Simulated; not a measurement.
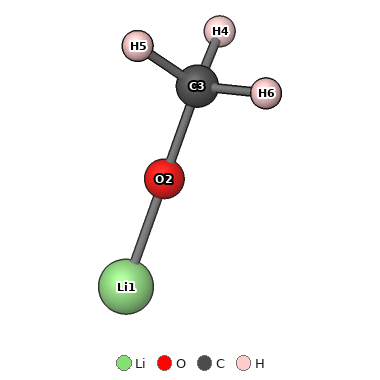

The system is CH₃LiO (SMILES [Li][O]C) with the probe H2; the picture shows it without the atoms that are moved over the map. The probe is moved over a plane parallel to the molecule's main plane, 2.90 Å above it. First axis: x of the probe's H atom. Second axis: y of the probe's H atom. Nothing is relaxed (molecule and probe rigid, the probe upright with H nearest the plane). The scan uses a 21 × 17 grid. Points are written as (first, second). Energies: cm⁻¹, counted from the lowest grid point. Method: RKS PBE0-D4/def2-SVPD.

Range: x of the probe's H atom from −3.40 to 3.40 Å; y of the probe's H atom from −2.72 to 2.72 Å.

**Predict the map.**

The lowest grid point is at (0.34 Å, 0.00 Å). It is the only kind of minimum in the scanned range. The highest grid point, (−3.06 Å, 0.00 Å), lies 490 cm⁻¹ above the lowest. Fitted over the points near the minimum, the curvatures are about 0.024 and 0.048 eV/Å² along the soft and the stiff direction.

| y of the probe's H atom ↓, x of the probe's H atom → | −3.06 | −2.38 | −1.70 | −1.02 | −0.34 | 0.34 | 1.02 | 1.70 | 2.38 | 3.06 |
| --- | --- | --- | --- | --- | --- | --- | --- | --- | --- | --- |
| 2.72 | 477 | 462 | 438 | 405 | 376 | 360 | 361 | 373 | 396 | 424 |
| 2.04 | 474 | 453 | 411 | 348 | 289 | 261 | 268 | 295 | 334 | 380 |
| 1.36 | 477 | 456 | 394 | 289 | 186 | 145 | 168 | 218 | 273 | 333 |
| 0.68 | 486 | 468 | 393 | 246 | 94 | 44 | 101 | 184 | 246 | 302 |
| 0.00 | 490 | 476 | 396 | 229 | 51 | 0 | 96 | 210 | 267 | 302 |
| −0.68 | 485 | 468 | 392 | 242 | 83 | 36 | 129 | 238 | 288 | 312 |
| −1.36 | 477 | 456 | 393 | 283 | 172 | 131 | 183 | 256 | 286 | 317 |
| −2.04 | 474 | 453 | 410 | 344 | 279 | 247 | 258 | 287 | 308 | 344 |
| −2.72 | 477 | 462 | 437 | 403 | 371 | 350 | 346 | 353 | 369 | 399 |

The table holds every second grid line.

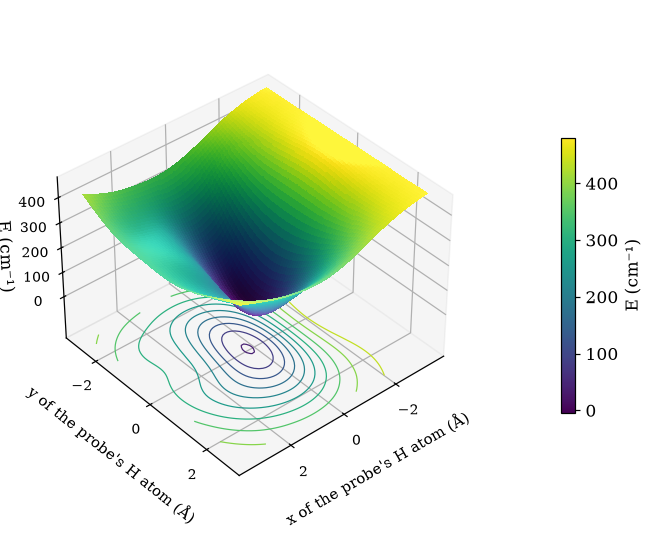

The picture shows a relief with its contours projected below, any walls above the top of the colour scale cut off. Between grid points the surface is interpolated.

Each point was launched as `dft run input.yaml --threads 1 --pin off --max-ram 2560MiB --backend cpu --events-out ev --progress --plain --runs-dir out`. The whole map (357 points run) took 15 min on 1 thread of Arm Neoverse V2, on a shared host.
